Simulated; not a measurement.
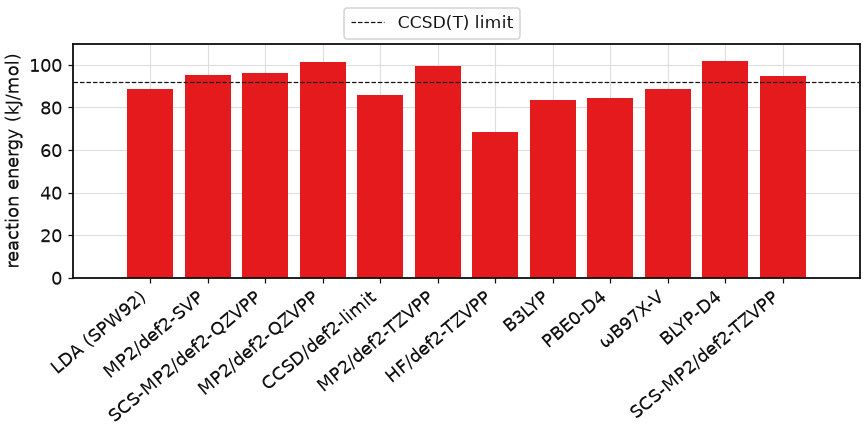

Electronic reaction energy of CH₆GeOSi ([CH3][Ge][O][SiH3]) [singlet] + H₂ ([H][H]) → CH₄Ge ([CH3][GeH]) [singlet] + SiH₄O (O[SiH3]) (SMILES in brackets) at several levels (functionals in def2-TZVPP unless a basis is named), isolated molecules at PBE0-D4 triple-zeta geometries, minima by their frequencies, no zero-point or thermal terms. The line is frozen-core CCSD(T) at the basis limit (MP2 extrapolated from triple and quadruple zeta, plus CCSD(T) less MP2 in a smaller set). No dispersion term is added to B3LYP. The distance of MP2/def2-SVP, SCS-MP2/def2-QZVPP, MP2/def2-QZVPP, MP2/def2-TZVPP and SCS-MP2/def2-TZVPP to the limit includes basis error.

What do zero-point energy and temperature add?

Answer. Zero-point change 13.1 kJ/mol; at 298.15 K and 1 bar the CCSD(T) limit plus thermal terms gives an enthalpy of reaction of 100.2 and a free energy of 90.6 kJ/mol (harmonic PBE0-D4 modes, ideal gas).

Give the values.

Answer.
```csv
level,kJ/mol,less CCSD(T) limit
LDA (SPW92),88.8,−3.3
MP2/def2-SVP,95.4,3.3
SCS-MP2/def2-QZVPP,96.1,4.0
MP2/def2-QZVPP,101.3,9.2
CCSD/def2-limit,85.7,−6.4
MP2/def2-TZVPP,99.4,7.3
HF/def2-TZVPP,68.5,−23.6
B3LYP,83.6,−8.5
PBE0-D4,84.3,−7.8
ωB97X-V,88.8,−3.3
BLYP-D4,101.7,9.6
SCS-MP2/def2-TZVPP,94.7,2.6
CCSD(T) limit,92.1,0.0
```

Caveats: no scalar relativity up to krypton; outer-core shells are correlated without core-valence functions, which makes the correlated values less sure; one conformer of each flexible molecule.
